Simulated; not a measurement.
# The band structure of Ga₂S₂ bilayer in an electric field

Ga₂S₂ bilayer, a = 3.591 Å in the plane. Computed with PBE (a plane-wave cutoff of 420 eV and 18 × 18 × 1 k-points). The field stands at right angles to the layer. Each panel has its zero at its own valence-band top.

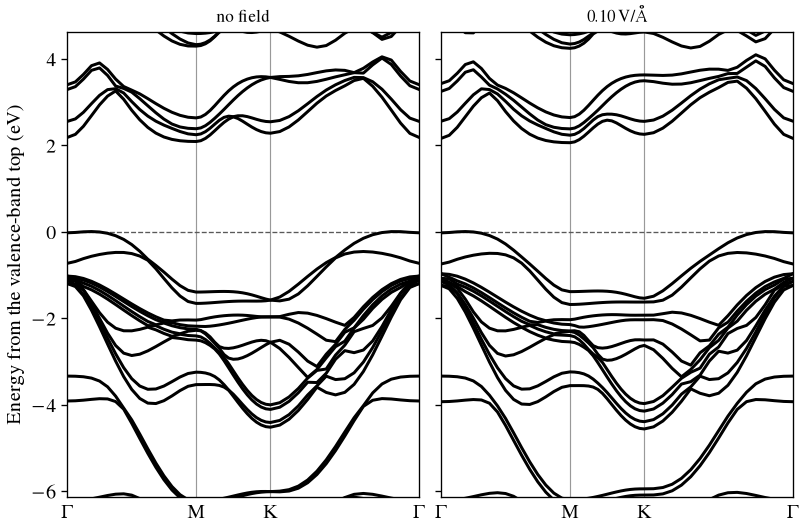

| field | gap on the path (eV) | smallest vertical gap (eV) | valence top | conduction bottom |
| --- | --- | --- | --- | --- |
| no field | 2.08 | 2.21 | between Γ and M (about 19 % of the way from Γ) | M |
| 0.10 V/Å | 2.05 | 2.19 | between Γ and M (about 19 % of the way from Γ) | M |

The gap on this path is largest with no field, 2.08 eV, and smallest with 0.10 V/Å, 2.05 eV. PBE as a rule gives too small a gap, so the measured one is probably larger.

Wall times of the underlying runs (PBE-D3(BJ), GaS, 8 atoms, k-mesh 18×18×1, cutoff 420 eV), all on 4 threads of AMD EPYC 9R45 (Zen 5), shared host:

| run | wall time |
| --- | --- |
| SCF, bands and DOS | 18 s |
| SCF and bands (altered settings) | 12 s |
